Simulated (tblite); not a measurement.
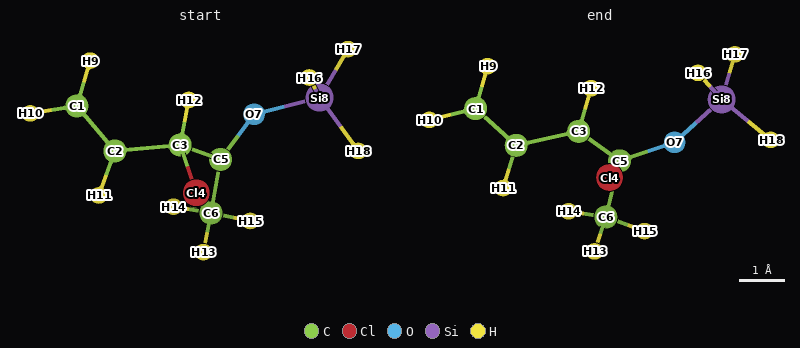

The structure of C₅H₁₀ClOSi (multiplicity 2) before (left) and after (right) a relaxation, at one scale.

A ball-and-stick model, seen at a tilt.

All numbers below come from tblite, GFN2-xTB geometry optimisation, gas phase. 

> What changed between the two?

The largest move after the best rigid fit is that of O7, 0.81 Å. Largest moves by element: O 0.81 Å, C 0.69 Å, H 0.66 Å, Cl 0.46 Å, Si 0.29 Å. Among the contacts that change: C3–Cl4 1.772 → 2.328 Å, C2–Cl4 2.685 → 2.954 Å, Cl4–C5 2.669 → 2.787 Å, C3–C5 1.497 → 1.384 Å. Bonds break, among them: C3–Cl4 (1.77 → 2.33 Å). Bond angles that change, for instance: C5–O7–Si8 118.2° → 139.0°, C2–C3–C5 113.0° → 123.7°, O7–Si8–H17 109.3° → 101.9°. Among other motions, groups turn about O7–Si8 by about 60°, C5–O7 by about 55°, C5–C6 by about 25°. The energy falls by 0.554 eV in 111 geometry steps.

Cost: the GFN2-xTB geometry optimisation behind this (18 atoms in its input) needed 0.76 s of wall time on one thread of AMD EPYC 9R45, with a peak memory of 0.18 GiB. The host was shared, so the time is rough.
